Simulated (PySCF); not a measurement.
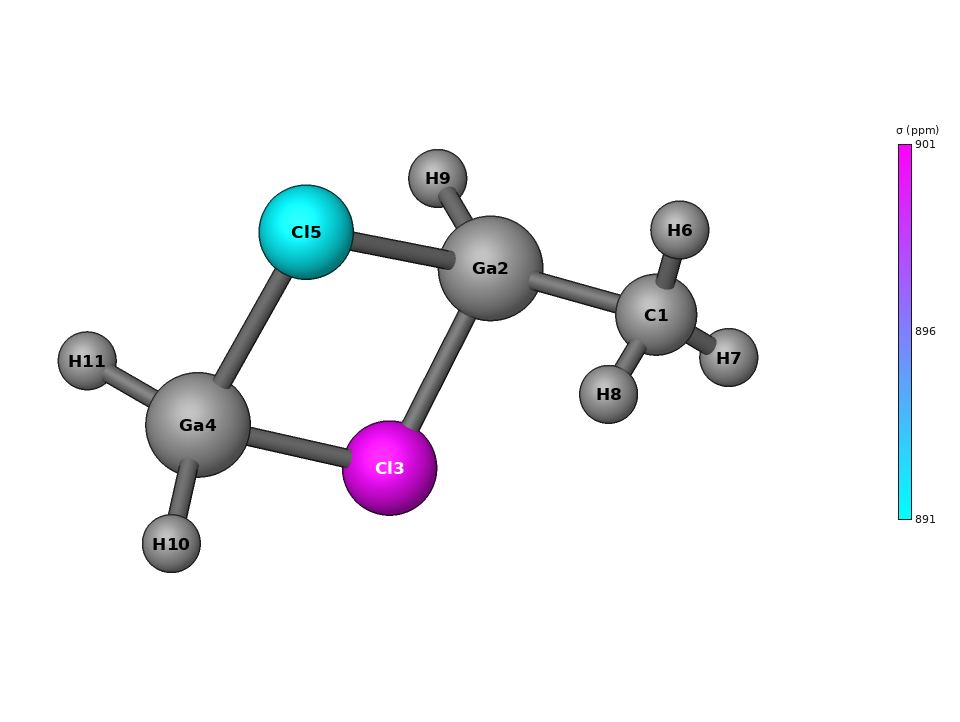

Atoms are coloured by their isotropic NMR shieldings (Cl only, the others grey). Geometry: a frame of a GFN2-xTB molecular-dynamics simulation, not a minimum. Method: GIAO PBE0/pcSseg-1 NMR shielding, non-relativistic, gas phase (PySCF 2.14.0).

List the isotropic NMR shieldings of the Cl atoms.

```csv
atom,σ (ppm)
Cl3,900.5
Cl5,891.3
```

Run time: the PBE0/pcSseg-1 NMR shielding run behind this (11 atoms in its input) took 59 s of wall time on one thread (processor not recorded).
